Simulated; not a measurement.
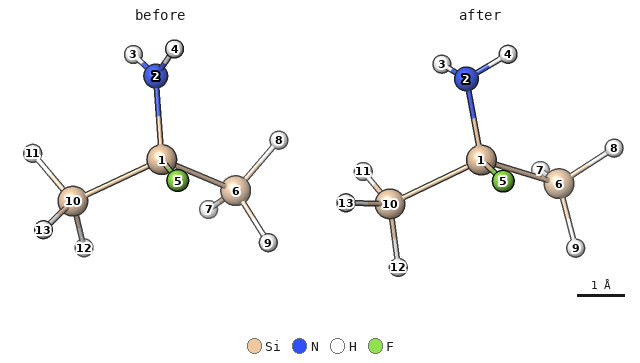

The structure of Si$_{3}$NH$_{8}$F before (left) and after (right) a relaxation, at one scale.

The picture is a ball-and-stick view, seen at a tilt.

The run prepares the start of a later molecular dynamics calculation, from a guessed geometry.

Theory: RKS r2SCAN/STO-3G.

The input:
```yaml
crystal:
  periodic: [false, false, false]
  atoms:
    - { symbol: Si, position_ang: [0.0, 0.0, 0.0] }
    - { symbol: "N", position_ang: [0.0, 0.0, 1.82] }
    - { symbol: H, position_ang: [-0.877, -0.2713, 2.35] }
    - { symbol: H, position_ang: [0.877, 0.2713, 2.35] }
    - { symbol: F, position_ang: [1.4994, 0.0, -0.5295] }
    - { symbol: Si, position_ang: [-1.0456, 1.8115, -0.7393] }
    - { symbol: H, position_ang: [-2.4302, 1.478, -1.0607] }
    - { symbol: H, position_ang: [-1.0215, 2.8436, 0.2931] }
    - { symbol: H, position_ang: [-0.3743, 2.3069, -1.9374] }
    - { symbol: Si, position_ang: [-1.0456, -1.8115, -0.7393] }
    - { symbol: H, position_ang: [-1.7029, -2.4846, 0.3772] }
    - { symbol: H, position_ang: [-2.0454, -1.4265, -1.7311] }
    - { symbol: H, position_ang: [-0.0777, -2.7173, -1.3511] }
basis:
  gaussian: { orbitals: STO-3G }
hamiltonian:
  xc: r2scan
relax:
  f_tol: 0.02
  max_steps: 40
output:
  orbitals: {}
```

Command:
```bash
dft run input.yaml --threads 1 --pin off --max-ram 2048MiB --backend cpu --events-out ev --progress --plain --runs-dir out
```

What changed between the two?

Answer. After 25 accepted moves (26 points after the start) the energy has fallen by 65.8 kJ/mol. Largest force component: 3.1 eV/Å at the start, 0.0071 eV/Å at the end. The line search rejected the trial step at point 6 of the run, counted from 0. The atom that moves furthest after the best rigid fit is H7 (0.89 Å). By element the largest moves are H 0.89 Å, N 0.34 Å, Si 0.17 Å, F 0.14 Å. Among the contacts that change: Si1–Si6 2.218 → 2.289 Å, Si1–F5 1.590 → 1.651 Å, Si1–Si10 2.218 → 2.277 Å, Si1–N2 1.820 → 1.799 Å. Among the angles between lasting bonds that change: H3–N2–H4 120.0° → 102.4°, Si1–N2–H3 120.0° → 108.3°, Si1–N2–H4 120.0° → 109.5°. Among other motions, groups turn about Si1–Si10 by about 35°, Si1–Si6 by about 30°.

Limits of the set-up: STO-3G is a minimal basis, so the numbers are rough.

Run time: the r2SCAN/STO-3G relaxation behind this (13 atoms in its input) took 2.4 min of wall time on one thread of Arm Neoverse V1, with a peak memory of 0.15 GiB. The host was shared with other jobs. The program was a development build.
